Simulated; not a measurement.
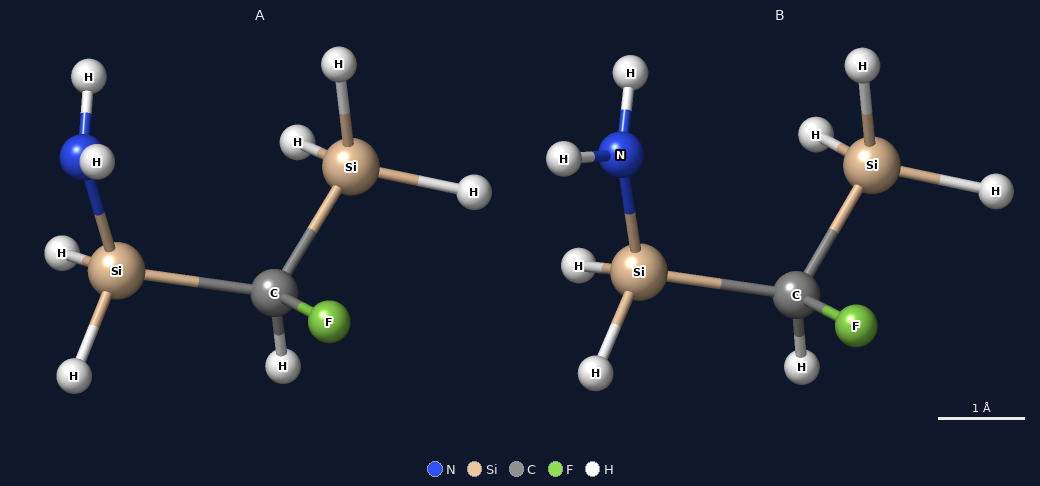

Two geometries of CH8FNSi2, drawn at one scale. One is the start of a relaxation, the other its converged end. The picture is a ball-and-stick view, seen at a tilt.

All numbers below come from an electronic-structure code, RKS PBE0-D4/def2-TZVP. Set-up: force threshold 0.005 eV/Å; at most 150 steps.

Which of the two is the end point?

Structure A is the relaxed one. The start comes from PBE-D4/def2-SVP. The largest move after the best rigid fit is that of an H atom, 0.64 Å. Largest moves by element: H 0.64 Å, N 0.23 Å, F 0.12 Å, Si 0.05 Å, C 0.05 Å. Near-neighbour distances that change, for instance: H–Si 1.516 → 1.488 Å, N–Si 1.736 → 1.712 Å, C–Si 1.912 → 1.891 Å, C–H 1.118 → 1.100 Å. Among the angles between lasting bonds that change: N–Si–H 115.8° → 108.7°, N–Si–C 111.1° → 116.0°, C–Si–H 109.2° → 107.0°. Over 17 accepted moves (18 points after the start) the energy falls by 0.082 eV. Largest force component: 0.62 eV/Å at the start, 0.0025 eV/Å at the end. The line search rejected the trial step at point 8 of the run, counted from 0.

Time and hardware: the PBE0-D4/def2-TZVP relaxation behind this (13 atoms in its input) took 75 s of wall time on 4 threads of Arm Neoverse V1. Launch command: `dft run in.yaml --threads 4 --pin off --events-out ev --progress --plain --max-ram 10444MiB`. The host was shared with other jobs. The program was a development build.
